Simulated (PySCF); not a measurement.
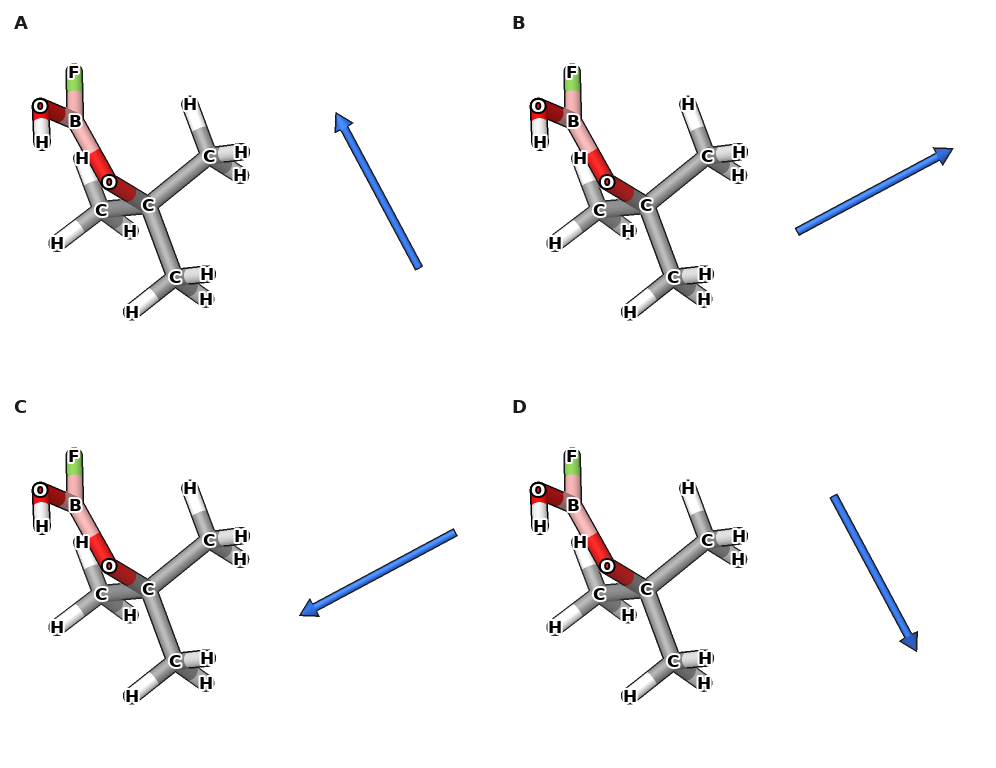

The same molecule four times, each with an arrow. The computed structure is the end point of a GFN2-xTB optimisation. No frequency run is at hand to confirm it as a minimum. Method: CAM-B3LYP/def2-SVPD, gas phase (PySCF 2.14.0).

Question: Which arrow points along the dipole moment, from the negative to the positive end?

Answer: D. The dipole moment is 2.66 D.

The geometry is semi-empirical. Around B such bond lengths and angles can be off by a tenth of an ångström or more and by several degrees, and values that hang on the shape move with them.

The TDDFT CAM-B3LYP/def2-SVPD run behind this (18 atoms in its input) took 3.3 min of wall time on one thread of Intel Xeon at 2.5 GHz, with a peak memory of 1.1 GiB. The host was shared with other jobs.
